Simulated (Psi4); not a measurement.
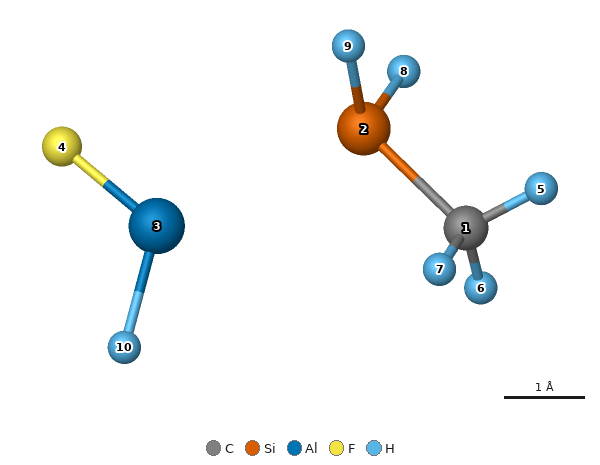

**Figure 1.** The input geometry (ball-and-stick view, seen at a tilt; atoms are numbered from 1 in the order of the input). Sticks mark near contacts.

# Single-point calculation, with input and output: CH6AlFSi

- system: CH6AlFSi
- method: B3LYP/cc-pVTZ, RKS (Psi4 1.11)

A bond length was changed on purpose from its optimised value.

## Input (input.in)
```
memory 1600 mb

molecule {
  C      0.047755     1.971577    -0.437791
  Si    -0.648845     0.635177     0.690009
  Al     0.320500    -2.061900     0.018500
  F     -0.271300    -3.324400     0.910100
  H     -0.332545     2.954377    -0.150891
  H     -0.231445     1.790277    -1.477991
  H      1.138255     2.000577    -0.383391
  H     -2.140245     0.647477     0.621509
  H     -0.290745     0.939877     2.107409
  H      1.361100    -2.457900    -1.111000
  symmetry c1
}

set {
  basis cc-pVTZ
  puream true
  scf_type df
  dft_radial_points 99
  dft_spherical_points 590
}

energy('b3lyp')
```

Machine: 1 thread of Intel Xeon (Granite Rapids), 12 GiB of memory available, shared host.

Command:
```bash
psi4 input.in input.out -n 1
```

## The program's output
```
Psi4 1.11 release

   => Loading Basis Set <=

    Name: CC-PVTZ
    Role: ORBITAL
    Keyword: BASIS

         ---------------------------------------------------------
                                   SCF
                              RKS Reference
                        1 Threads,   1525 MiB Core
         ---------------------------------------------------------

  ==> Geometry <==

    Molecular point group: c1
    Full point group: C1

    Geometry (in Angstrom), charge = 0, multiplicity = 1:

       Center              X                  Y                   Z               Mass
    ------------   -----------------  -----------------  -----------------  -----------------
         C            0.206289896796     2.748084411654    -0.779548592039    12.000000000000
         SI          -0.490310103204     1.411684411654     0.348251407961    27.976926534650
         AL           0.479034896796    -1.285392588346    -0.323257592039    26.981538530000
         F           -0.112765103204    -2.547892588346     0.568342407961    18.998403162730
         H           -0.174010103204     3.730884411654    -0.492648592039     1.007825032230
         H           -0.072910103204     2.566784411654    -1.819748592039     1.007825032230
         H            1.296789896796     2.777084411654    -0.725148592039     1.007825032230
         H           -1.981710103204     1.423984411654     0.279751407961     1.007825032230
         H           -0.132210103204     1.716384411654     1.765651407961     1.007825032230
         H            1.519634896796    -1.681392588346    -1.452757592039     1.007825032230

  Running in c1 symmetry.

  Rotational constants: A =      0.36659  B =      0.04684  C =      0.04247 [cm^-1]
  Rotational constants: A =  10990.08754  B =   1404.27605  C =   1273.23768 [MHz]
  Nuclear repulsion =  179.873663958122563

  Charge       = 0
  Multiplicity = 1
  Electrons    = 48
  Nalpha       = 24
  Nbeta        = 24

  ==> Algorithm <==

  SCF Algorithm Type is DF.
  DIIS enabled.
  MOM disabled.
  Fractional occupation disabled.
  Guess Type is SAD.
  Energy threshold   = 1.00e-06
  Density threshold  = 1.00e-06
  Integral threshold = 1.00e-12

  ==> Primary Basis <==

  Basis Set: CC-PVTZ
    Blend: CC-PVTZ
    Number of shells: 80
    Number of basis functions: 212
    Number of Cartesian functions: 238
    Spherical Harmonics?: true
    Max angular momentum: 3

  ==> DFT Potential <==

   => LibXC <=

    Version 7.1.2

   => Composite Functional: B3LYP <=

    B3LYP Hyb-GGA Exchange-Correlation Functional

    Deriv               =              1
    GGA                 =           TRUE
    Meta                =          FALSE

    Exchange Hybrid     =           TRUE
    MP2 Hybrid          =          FALSE

   => Exchange Functionals <=

    0.0800   Slater exchange
    0.7200         Becke 88

   => Exact (HF) Exchange <=

    0.2000               HF

   => Correlation Functionals <=

    0.1900   Vosko, Wilk & Nusair (VWN5_RPA)
    0.8100   Lee, Yang & Parr

   => LibXC Density Thresholds  <==

    XC_HYB_GGA_XC_B3LYP:  1.00E-15

   => Molecular Quadrature <=

    Radial Scheme          =       TREUTLER
    Pruning Scheme         =           NONE
    Nuclear Scheme         =       TREUTLER

    Blocking Scheme        =         OCTREE
    BS radius alpha        =              1
    Pruning alpha          =              1
    Radial Points          =             99
    Spherical Points       =            590
    Total Points           =         556239
    Total Blocks           =           3929
    Max Points             =            256
    Max Functions          =            194
    Weights Tolerance      =       1.00E-15

   => Loading Basis Set <=

    Name: (CC-PVTZ AUX)
    Role: JKFIT
    Keyword: DF_BASIS_SCF

  ==> Integral Setup <==

  DFHelper Memory: AOs need 0.183 GiB; user supplied 0.183 GiB.
  SCF_SUBTYPE=INCORE selected. In-core MEM_DF algorithm will be used.
  Using in-core AOs.

  ==> MemDFJK: Density-Fitted J/K Matrices <==

    J tasked:                   Yes
    K tasked:                   Yes
    wK tasked:                   No
    Memory [MiB]:               187
    Algorithm:                 Core
    Schwarz Cutoff:           1E-12
    Mask sparsity (%):      11.9838
    Fitting Condition:        1E-10

   => Auxiliary Basis Set <=

  Basis Set: (CC-PVTZ AUX)
    Blend: CC-PVTZ-JKFIT
    Number of shells: 184
    Number of basis functions: 580
    Number of Cartesian functions: 692
    Spherical Harmonics?: true
    Max angular momentum: 4

  Cached 33.3% of DFT collocation blocks in 0.758 [GiB].

  Minimum eigenvalue in the overlap matrix is 1.5862311301E-03.
  Reciprocal condition number of the overlap matrix is 2.3057564331E-04.
    Using symmetric orthogonalization.

  ==> Pre-Iterations <==

  SCF Guess: Superposition of Atomic Densities via on-the-fly atomic UHF (no occupation information).

   -------------------------
    Irrep   Nso     Nmo
   -------------------------
     A        212     212
   -------------------------
    Total     212     212
   -------------------------

  ==> Iterations <==

                           Total Energy        Delta E     RMS |[F,P]|

   @DF-RKS iter SAD:  -672.65447052854643   -6.72654e+02   0.00000e+00
   @DF-RKS iter   1:  -673.27130693666868   -6.16836e-01   4.42528e-03 ADIIS/DIIS
   @DF-RKS iter   2:  -672.83241034684067    4.38897e-01   6.30054e-03 ADIIS/DIIS
   @DF-RKS iter   3:  -673.64128229124015   -8.08872e-01   9.95460e-04 ADIIS/DIIS
   @DF-RKS iter   4:  -673.65166854185111   -1.03863e-02   4.53270e-04 ADIIS/DIIS
   @DF-RKS iter   5:  -673.65543047166454   -3.76193e-03   7.11306e-05 DIIS
   @DF-RKS iter   6:  -673.65554890597218   -1.18434e-04   8.74480e-06 DIIS
   @DF-RKS iter   7:  -673.65555027327275   -1.36730e-06   1.99848e-06 DIIS
   @DF-RKS iter   8:  -673.65555040449749   -1.31225e-07   4.39715e-07 DIIS
  Energy and wave function converged.

  ==> Post-Iterations <==

   Electrons on quadrature grid:
      Ntotal   =   48.0000013089 ; deviation = 1.309e-06

    Orbital Energies [Eh]
    ---------------------

    Doubly Occupied:

       1A    -66.137435     2A    -56.082219     3A    -24.644916
       4A    -10.168086     5A     -5.280019     6A     -4.163738
       7A     -3.639113     8A     -3.638181     9A     -3.637721
      10A     -2.721194    11A     -2.715187    12A     -2.713220
      13A     -1.144720    14A     -0.708271    15A     -0.508067
      16A     -0.465120    17A     -0.419429    18A     -0.417057
      19A     -0.410063    20A     -0.409988    21A     -0.362335
      22A     -0.337615    23A     -0.333036    24A     -0.247198

    Virtual:

      25A     -0.063868    26A     -0.039295    27A     -0.011121
      28A      0.042436    29A      0.060074    30A      0.065903
      31A      0.072098    32A      0.092502    33A      0.093961
      34A      0.095047    35A      0.141205    36A      0.149716
      37A      0.164299    38A      0.178058    39A      0.179986
      40A      0.195525    41A      0.200276    42A      0.219437
      43A      0.235494    44A      0.255620    45A      0.273901
      46A      0.278286    47A      0.321518    48A      0.324274
      49A      0.334291    50A      0.350543    51A      0.353545
      52A      0.363086    53A      0.381405    54A      0.422324
      55A      0.449966    56A      0.453204    57A      0.471741
      58A      0.504603    59A      0.534379    60A      0.554347
      61A      0.596576    62A      0.629647    63A      0.655968
      64A      0.664927    65A      0.672143    66A      0.676655
      67A      0.684372    68A      0.699326    69A      0.721151
      70A      0.733095    71A      0.760824    72A      0.809779
      73A      0.822729    74A      0.845391    75A      0.858581
      76A      0.867717    77A      0.877846    78A      0.885640
      79A      0.892218    80A      0.906636    81A      0.924324
      82A      0.936567    83A      0.953950    84A      0.979482
      85A      0.995020    86A      1.001140    87A      1.006284
      88A      1.073510    89A      1.081410    90A      1.098655
      91A      1.130177    92A      1.130972    93A      1.166807
      94A      1.175694    95A      1.190424    96A      1.208182
      97A      1.267126    98A      1.296334    99A      1.300744
     100A      1.319766   101A      1.322086   102A      1.340905
     103A      1.357787   104A      1.390536   105A      1.433911
     106A      1.446487   107A      1.471056   108A      1.492908
     109A      1.506724   110A      1.538477   111A      1.574495
     112A      1.599100   113A      1.606221   114A      1.938040
     115A      1.952834   116A      2.067113   117A      2.090060
     118A      2.169601   119A      2.243676   120A      2.259141
     121A      2.261232   122A      2.356847   123A      2.360450
     124A      2.380582   125A      2.394737   126A      2.441986
     127A      2.448359   128A      2.499555   129A      2.720166
     130A      2.741323   131A      2.754355   132A      2.774102
     133A      2.797664   134A      2.817288   135A      2.886861
     136A      2.910916   137A      2.954016   138A      2.990947
     139A      2.994007   140A      3.042267   141A      3.103463
     142A      3.199738   143A      3.224831   144A      3.280177
     145A      3.291050   146A      3.305072   147A      3.313675
     148A      3.325328   149A      3.342644   150A      3.391771
     151A      3.413426   152A      3.422838   153A      3.434969
     154A      3.446928   155A      3.521365   156A      3.544200
     157A      3.566531   158A      3.583425   159A      3.590853
     160A      3.597053   161A      3.673466   162A      3.701348
     163A      3.770049   164A      3.775142   165A      3.827167
     166A      3.853309   167A      3.856762   168A      3.906569
     169A      3.948898   170A      3.963263   171A      3.976061
     172A      4.008235   173A      4.015486   174A      4.068088
     175A      4.075163   176A      4.091683   177A      4.099600
     178A      4.145335   179A      4.203905   180A      4.250164
     181A      4.451455   182A      4.499317   183A      4.629497
     184A      4.667306   185A      4.693460   186A      4.704600
     187A      4.748013   188A      4.886965   189A      4.940364
     190A      5.031082   191A      5.053807   192A      5.067822
     193A      5.155068   194A      5.238943   195A      5.276174
     196A      5.279717   197A      5.822476   198A      5.842636
     199A      6.882978   200A      6.887535   201A      6.888263
     202A      6.888675   203A      6.890751   204A      6.905256
     205A      6.907243   206A      8.319979   207A      8.338454
     208A      8.524808   209A      8.565841   210A      8.598030
     211A     11.158978   212A     12.357996

    Final Occupation by Irrep:
              A
    DOCC [    24 ]
    NA   [    24 ]
    NB   [    24 ]

  @DF-RKS Final Energy:  -673.65555040449749

   => Energetics <=

    Nuclear Repulsion Energy =            179.8736639581225631
    One-Electron Energy =               -1291.1705138532397541
    Two-Electron Energy =                 484.2209843546397678
    DFT Exchange-Correlation Energy =     -46.5796848640199030
    Empirical Dispersion Energy =           0.0000000000000000
    VV10 Nonlocal Energy =                  0.0000000000000000
    Total Energy =                       -673.6555504044973759

Computation Completed

Properties will be evaluated at   0.000000,   0.000000,   0.000000 [a0]

Properties computed using the SCF density matrix

 Multipole Moments:

 ------------------------------------------------------------------------------------
     Multipole            Electronic (a.u.)      Nuclear  (a.u.)        Total (a.u.)
 ------------------------------------------------------------------------------------

 L = 1.  Multiply by 2.5417464519 to convert [e a0] to [Debye]
 Dipole X            :          0.2091742            0.0785182            0.2876924
 Dipole Y            :        -12.8485964           13.5014899            0.6528935
 Dipole Z            :          2.0603276           -2.5207802           -0.4604526
 Magnitude           :                                                    0.8491487

 ------------------------------------------------------------------------------------

	total time  =         25 seconds =       0.42 minutes

    Psi4 run time: 0:00:24.89
```

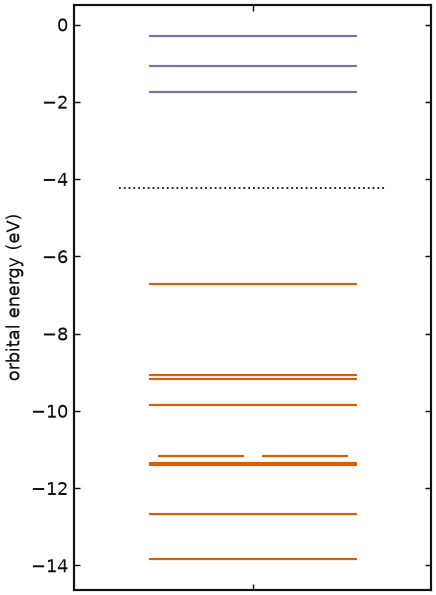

**Figure 2.** Orbital energies near the frontier; the dotted line parts filled from empty levels, and levels within 0.02 eV of each other stand side by side. Highest filled −6.73 eV, lowest empty −1.74 eV, 4.99 eV apart.

## Results in brief

- outcome: converged
- total energy: −673.655550 hartree
- basis functions: 212
- HOMO: −6.73 eV
- LUMO: −1.74 eV
- dipole moment: 2.16 D
- wall time: 26 s
- peak memory: 1.3 GiB
